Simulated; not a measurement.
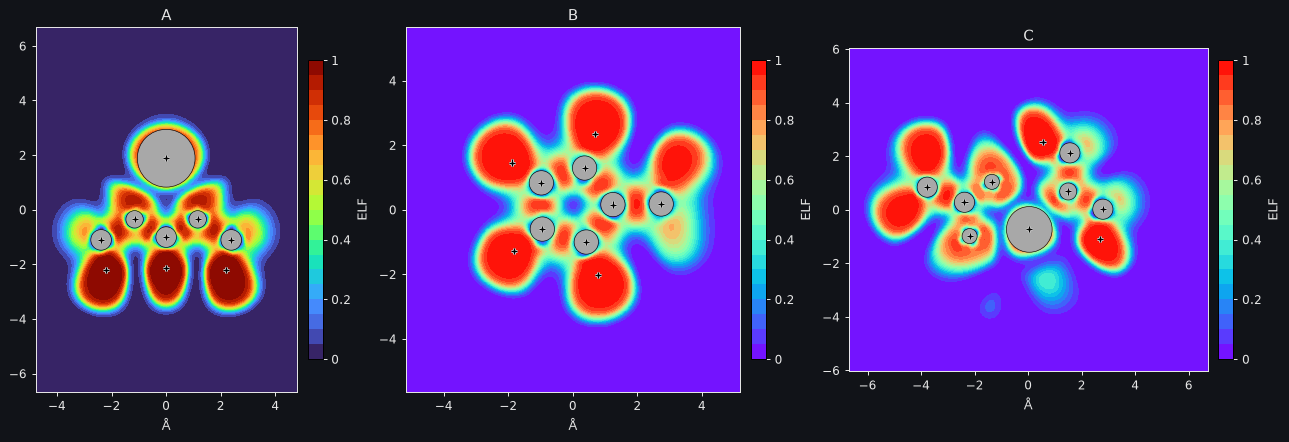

The electron localisation function of 3 systems, each on a plane through atoms (crosses mark nuclei in the plane; grey discs cover the cores).

The calculation used RKS PBE0-D4/def2-TZVP.

System 1: C13H17LaN2 (LaCp2(fmdMe)), the plane of atoms N25, C24 and H30. Geometry: r2SCAN-D4/def2-SVP; core potentials replace the inner electrons of La.

```xyz
33

La   -0.4592   -0.0041    0.0001
C    -0.4532    0.1707    2.8484
C    -1.0573   -1.0828    2.5687
C    -2.3236   -0.8382    1.9699
C    -2.5034    0.5688    1.8845
C    -1.3467    1.1914    2.4266
H     0.5209    0.3234    3.3173
H    -0.6334   -2.0630    2.7991
H    -3.0506   -1.5958    1.6679
H    -3.3896    1.0787    1.5001
H    -1.1856    2.2671    2.5322
C    -0.4493   -0.3051   -2.8372
C    -0.9158    1.0174   -2.6204
C    -2.2060    0.9380   -2.0275
C    -2.5387   -0.4360   -1.8839
C    -1.4517   -1.2037   -2.3819
H     0.5057   -0.5829   -3.2875
H    -0.3854    1.9344   -2.8868
H    -2.8494    1.7824   -1.7692
H    -3.4775   -0.8295   -1.4884
H    -1.4088   -2.2942   -2.4395
N     1.7792    1.1525    0.0112
C     2.5315    2.3800    0.0079
C     2.4296   -0.0032    0.0090
N     1.7803   -1.1595    0.0057
C     2.5341   -2.3862    0.0099
H     2.3132    2.9879   -0.8895
H     3.6245    2.1987    0.0263
H     2.2861    3.0072    0.8843
H     3.5477   -0.0026    0.0094
H     2.3196   -2.9917    0.9099
H     3.6267   -2.2038   -0.0130
H     2.2861   -3.0162   -0.8637
```

System 2: C14H14N2O2Ti, the plane of atoms C6, C7 and H14. Geometry: PBE-D4/def2-SVP.

```xyz
33

Ti    0.0403    0.2681   -0.1311
C     0.3049    0.4596    2.2832
C     1.6570    0.6001    2.9091
C    -0.5559    1.5166    1.8409
C    -1.7367    0.9487    1.2999
C    -1.6188   -0.4758    1.3936
C    -0.3747   -0.7648    2.0141
H     2.3590   -0.1572    2.5081
H     1.5975    0.4560    4.0088
H     2.0892    1.6018    2.7254
H    -0.3177    2.5860    1.8822
H    -2.5888    1.5027    0.8898
H    -2.3637   -1.2146    1.0759
H     0.0246   -1.7662    2.2086
C    -0.8913   -0.9516   -2.0108
C    -1.0280   -2.4431   -2.0298
C    -1.8617   -0.0168   -1.5511
C    -1.3523    1.3060   -1.7420
C    -0.0773    1.1893   -2.3643
C     0.2193   -0.1876   -2.5053
H    -0.0429   -2.9458   -1.9830
H    -1.5247   -2.7725   -2.9678
H    -1.6434   -2.8102   -1.1845
H    -2.8421   -0.2748   -1.1340
H    -1.8603    2.2434   -1.4859
H     0.5895    2.0185   -2.6212
H     1.1562   -0.6064   -2.8906
N     1.4303    1.6488   -0.1361
C     2.2737    2.4925    0.0762
O     3.1108    3.3193    0.2728
N     1.2676   -1.2644   -0.1001
C     1.9449   -2.2623   -0.2207
O     2.6154   -3.2434   -0.3306
```

System 3: C8H18N2O4Zr, the plane of atoms N2, Zr1 and O30. Geometry: PBE-D4/def2-SVP; core potentials replace the inner electrons of Zr.

```yaml
atoms:
  - { symbol: Zr, position_ang: [-0.1282, 0.0482, -0.0675] }
  - { symbol: N, position_ang: [-0.3637, -0.3915, 1.9015] }
  - { symbol: C, position_ang: [0.1101, 0.7335, 2.6890] }
  - { symbol: C, position_ang: [-0.8745, -1.4970, 2.6769] }
  - { symbol: H, position_ang: [-0.6985, 1.1915, 3.3092] }
  - { symbol: H, position_ang: [0.5028, 1.5457, 2.0302] }
  - { symbol: H, position_ang: [0.9451, 0.4504, 3.3763] }
  - { symbol: H, position_ang: [-1.2061, -2.3098, 2.0032] }
  - { symbol: H, position_ang: [-0.0984, -1.9099, 3.3676] }
  - { symbol: H, position_ang: [-1.7415, -1.1913, 3.3118] }
  - { symbol: N, position_ang: [1.9135, 0.0948, -0.2594] }
  - { symbol: C, position_ang: [2.4832, 0.6737, -1.4632] }
  - { symbol: C, position_ang: [2.9216, -0.3090, 0.7007] }
  - { symbol: H, position_ang: [3.1054, 1.5747, -1.2403] }
  - { symbol: H, position_ang: [1.6860, 0.9883, -2.1701] }
  - { symbol: H, position_ang: [3.1356, -0.0534, -2.0055] }
  - { symbol: H, position_ang: [2.4496, -0.7532, 1.5997] }
  - { symbol: H, position_ang: [3.6142, -1.0744, 0.2717] }
  - { symbol: H, position_ang: [3.5585, 0.5502, 1.0292] }
  - { symbol: O, position_ang: [-2.2070, 0.9832, -0.5602] }
  - { symbol: C, position_ang: [-1.6603, 2.1275, -0.6255] }
  - { symbol: C, position_ang: [-2.4426, 3.3548, -1.0083] }
  - { symbol: O, position_ang: [-0.3916, 2.2283, -0.3838] }
  - { symbol: H, position_ang: [-3.5251, 3.1888, -0.8625] }
  - { symbol: H, position_ang: [-2.2581, 3.5680, -2.0821] }
  - { symbol: H, position_ang: [-2.0919, 4.2311, -0.4315] }
  - { symbol: O, position_ang: [-0.7972, -2.0955, -0.3801] }
  - { symbol: C, position_ang: [-0.7790, -1.9437, -1.6506] }
  - { symbol: C, position_ang: [-1.1362, -3.0790, -2.5697] }
  - { symbol: O, position_ang: [-0.4143, -0.8077, -2.1206] }
  - { symbol: H, position_ang: [-1.9043, -3.7230, -2.1037] }
  - { symbol: H, position_ang: [-0.2297, -3.6978, -2.7343] }
  - { symbol: H, position_ang: [-1.4776, -2.6964, -3.5482] }
```

**Which map belongs to which system?**

Panel A is system 1, C13H17LaN2: the plane holds La, N, C and H. C–N (1.33 Å): the ELF peaks at about 0.90 between the atoms: localised, covalent bonding. Panel B is system 2, C14H14N2O2Ti: the plane holds C and H. C–C (1.43 Å): the ELF peaks at about 0.95 between the atoms: a covalent bond. Panel C is system 3, C8H18N2O4Zr: the plane holds Zr, N, C, H and O. C–O (1.28 Å): the ELF peaks at about 0.85 between the atoms; a polar covalent bond.

Run times: 3 timed runs behind this (PBE0-D4/def2-TZVP single point; inputs of 33 atoms) took 3.4 to 5.5 s of wall time each, on one NVIDIA H100 GPU, with 2 threads of AMD EPYC 7R13. Launch command: `dft run in.yaml --threads 2 --pin off --events-out ev --progress --plain --max-ram 22528MiB --backend cuda --devices 0, --max-vram 18GiB`. The hosts and some GPUs were shared, and the program was a development build.
